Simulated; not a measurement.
# Single-point calculation, with input and output: GaNH₂ClF

The run: single-point calculation of GaNH₂ClF. Method and program: r2SCAN/6-31G*, RKS.

The geometry comes from this level: PBE0-D4/def2-TZVP.

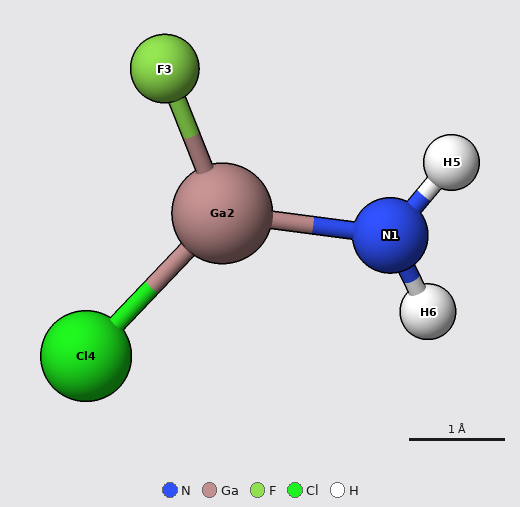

Figure 1. The structure (ball-and-stick view, seen at a tilt; atoms are numbered from 1 in the order of the input). Sticks mark near contacts. Bond lengths as drawn: Cl–Ga 2.12 Å, F–Ga 1.74 Å, Ga–N 1.79 Å and H–N 1.00 to 1.01 Å.

Input
```yaml
crystal:
  periodic: [false, false, false]
  atoms:
    - {symbol: "N", position_ang: [-0.193400, 1.027000, -0.045900]}
    - {symbol: Ga, position_ang: [0.233000, -0.711000, 0.012900]}
    - {symbol: F, position_ang: [1.569300, -1.221300, 1.009300]}
    - {symbol: Cl, position_ang: [-0.740100, -2.208600, -1.123700]}
    - {symbol: H, position_ang: [0.201900, 1.691500, 0.596800]}
    - {symbol: H, position_ang: [-1.028600, 1.358600, -0.495600]}
basis:
  gaussian:
    orbitals: 6-31G_st_-spherical.json
hamiltonian:
  xc: {name: r2SCAN}
accuracy: high
output: {orbitals: {seedname: orbitals}}
```

Run as:
```bash
dft run input.yaml --threads 1 --pin off --max-ram 3480MiB --events-out events.jsonl --progress --plain --runs-dir runs
```

Log
```
Functional definition: r2SCAN
  name "r2SCAN"
  parameter k0 = 0.174
  parameter k1 = 0.065
  parameter a1 = 4.9479
  exchange = r2scan_x(k0 = k0, k1 = k1, a1 = a1)
  correlation = r2scan_c
1713 factors; integrals over basis functions are off by at most 4.7e-9 eV
mean field evaluation 1: about -69122.6147 eV, gradient 7.0e1 eV
mean field evaluation 2: about -69086.1997 eV, gradient 1.4e2 eV
mean field evaluation 4: about -69131.4817 eV, gradient 1.2e1 eV
mean field evaluation 8: about -69131.7471 eV, gradient 3.4e-1 eV
mean field evaluation 16: about -69131.7474 eV, gradient 2.1e-5 eV
mean field -69131.74736118 eV, -2540.5448563421 hartree, gradient 4.6e-8 eV, S^2 0.000000; 0 other end points of the search recorded, 0 dependent functions left out
reference -69131.74736238 eV, -2540.5448563859 hartree; 33, 33 occupied and 49, 49 virtual orbitals, 1713 factors
Total energy: -69131.74736238 eV, -2540.5448563859 hartree
```

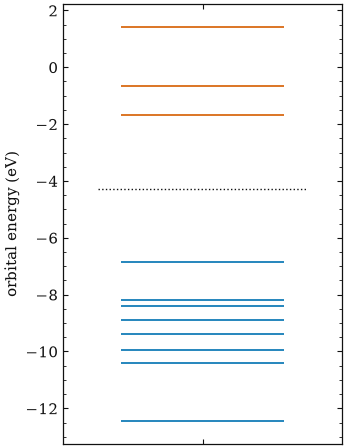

Figure 2. Orbital energies near the frontier; the dotted line parts filled from empty levels, and levels within 0.02 eV of each other stand side by side. Highest filled −6.86 eV, lowest empty −1.68 eV, 5.18 eV apart.

Key numbers

| quantity | value |
| --- | --- |
| outcome | converged |
| total energy | −2540.544856 hartree |
| basis functions | 82 |
| SCF solution under orbital rotations | stable |
| HOMO | −6.86 eV |
| LUMO | −1.68 eV |
| hardware | 1 thread of Arm Neoverse V1, 24 GiB of memory available, shared host |
| wall time | 20 s |
| peak memory | 0.25 GiB |
